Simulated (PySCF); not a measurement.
**r2SCAN/def2-SVPD (core potential) run of CH2ClI (SMILES ClCI)**

What is the vertical ionisation energy of CH2ClI at r2SCAN/def2-SVPD (core potential)? The job is set up through a Python script.

The results are computed with PySCF 2.14.0.

3 further runs of the same task are left out: 3 set aside as unsound or not needed.

**1. The molecule**

CH2ClI has 5 atoms, charge 0, and is taken as a singlet. As SMILES, `ClCI`. The shape is that of a PBE0-D4/def2-TZVP optimisation.

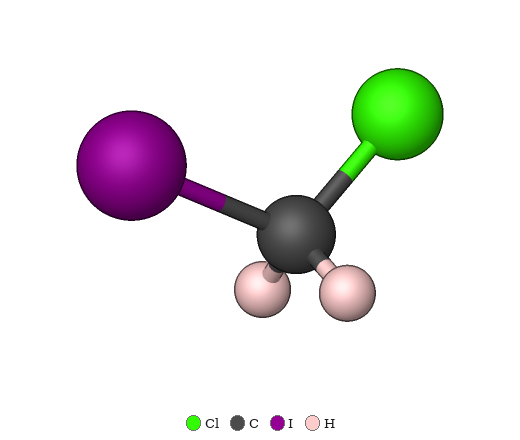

The structure, seen from a chosen angle (chlorine green, carbon dark grey, iodine purple, hydrogen pink).

**2. The energy at r2SCAN/def2-SVPD (core potential)**

calc.py

```python
# ClCI
from pyscf import gto, dft

system = gto.Mole()
system.atom = [
    ('Cl', (-1.482060, 0.193760, 0.868050)),
    ('C', (-0.060630, 0.102140, -0.155090)),
    ('I', (1.553870, -1.000400, 0.702870)),
    ('H', (0.310770, 1.105040, -0.335830)),
    ('H', (-0.321930, -0.400540, -1.080000)),
]
system.charge = 0
system.basis = 'def2-svpd'
system.ecp = {'I': 'def2-svp'}
system.verbose = 3
system.max_memory = 1860
system.build()

calc0 = dft.RKS(system, xc='r2scan')
calc0.grids.level = 5
calc0.conv_tol = 1e-10
calc0.kernel()
if not calc0.converged:
    calc0 = calc0.newton().run(calc0.mo_coeff, calc0.mo_occ)

energy = calc0.e_tot
print('E(%s) = %.9f' % ('R2SCAN', energy))
```

On the command line:

```bash
$ OMP_NUM_THREADS=1 python calc.py
```

What it wrote:

```text
converged SCF energy = -797.09491148835
E(R2SCAN) = -797.094911488
```

Wall time 35 s (1 thread of Arm Neoverse V2, shared host); peak memory 0.52 GiB.

**3. The doublet cation, same level**

input.py

```python
from pyscf import gto, dft

mol = gto.M(
    atom='''
Cl  -1.482060   0.193760   0.868050
C   -0.060630   0.102140  -0.155090
I    1.553870  -1.000400   0.702870
H    0.310770   1.105040  -0.335830
H   -0.321930  -0.400540  -1.080000
''',
    basis='def2-svpd',
    ecp={'I': 'def2-svp'},
    spin=1,
    verbose=3,
    max_memory=1860,
    charge=1,
)

ks = dft.UKS(mol)
ks.xc = 'r2scan'
ks.grids.level = 5
ks.conv_tol = 1e-10
ks.kernel()
if not ks.converged:
    ks = ks.newton().run(ks.mo_coeff, ks.mo_occ)

e_final = ks.e_tot
print('Final energy', e_final)
```

On the command line:

```bash
$ OMP_NUM_THREADS=1 python input.py
```

What it wrote:

```text
WARN: HOMO -0.611390870411097 >= LUMO -0.611390870411099

WARN: HOMO -0.381490530127682 >= LUMO -0.381448611667642

converged SCF energy = -796.731172128113  <S^2> = 0.75291425  2S+1 = 2.0029121
Final energy -796.7311721281133
```

Wall time 82 s (1 thread of Arm Neoverse V2, shared host); peak memory 0.54 GiB.

**4. Outcome**

Level: r2SCAN/def2-SVPD (core potential).

```
                                          quantity          value
                      singlet CH2ClI: total energy  -797.09491 Eh
                     singlet CH2ClI: dipole moment         1.40 D
                       singlet CH2ClI: HOMO energy       -6.79 eV
                       singlet CH2ClI: LUMO energy       -2.21 eV
                     singlet CH2ClI: HOMO–LUMO gap        4.59 eV
                      doublet cation: total energy  -796.73117 Eh
doublet cation: HOMO energy (highest over α and β)      -13.18 eV
 doublet cation: LUMO energy (lowest over α and β)      -12.83 eV
                              doublet cation: ⟨S²⟩          0.753
vertical ionisation energy (to the doublet cation)       9.898 eV
```

What this shows: Removing an electron at fixed nuclei costs 9.90 eV (955 kJ/mol). The negative HOMO energy of the first species, 6.79 eV, lies 3.10 eV below that difference. Mulliken charges (singlet CH2ClI) run from -0.36 on Cl1 to +0.17 on H4; in a basis this large or diffuse they mean little. Mulliken charges (doublet cation) run from -0.18 on C2 to +0.81 on I3; in a basis this large or diffuse they mean little.
